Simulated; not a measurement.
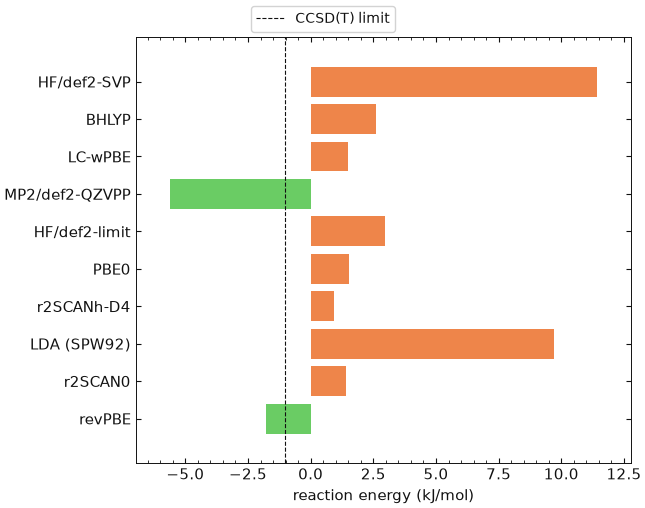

Electronic reaction energy of C₃H₁₀O₂Si (CCO[SiH2]OC) + CH₇AsSi ([SiH3]C[AsH2]) → C₂H₉AsSi (C[AsH]C[SiH3]) + C₂H₈O₂Si (CO[SiH2]OC) (SMILES in brackets) at several levels (functionals in def2-TZVPP unless a basis is named), isolated molecules at PBE0-D4 triple-zeta geometries, minima by their frequencies, no zero-point or thermal terms. The line is frozen-core CCSD(T) at the basis limit (MP2 extrapolated from triple and quadruple zeta, plus CCSD(T) less MP2 in a smaller set). No dispersion term is added to BHLYP, LC-wPBE, PBE0, r2SCAN0 and revPBE. The distance of HF/def2-SVP and MP2/def2-QZVPP to the limit includes basis error.

Question: What do zero-point energy and temperature add?

Answer: Zero-point change 2.2 kJ/mol; at 298.15 K and 1 bar the CCSD(T) limit plus thermal terms gives an enthalpy of reaction of 2.6 and a free energy of 1.3 kJ/mol (harmonic PBE0-D4 modes, ideal gas).

Question: Give the values.

Answer:
```csv
level,kJ/mol,less CCSD(T) limit
HF/def2-SVP,11.4,12.5
BHLYP,2.6,3.7
LC-wPBE,1.5,2.5
MP2/def2-QZVPP,−5.6,−4.6
HF/def2-limit,3.0,4.0
PBE0,1.5,2.6
r2SCANh-D4,0.9,2.0
LDA (SPW92),9.7,10.8
r2SCAN0,1.4,2.4
revPBE,−1.8,−0.7
CCSD(T) limit,−1.0,0.0
```

Known limits of this run: no scalar relativity up to krypton; outer-core shells are correlated without core-valence functions, which makes the correlated values less sure; one conformer of each flexible molecule.
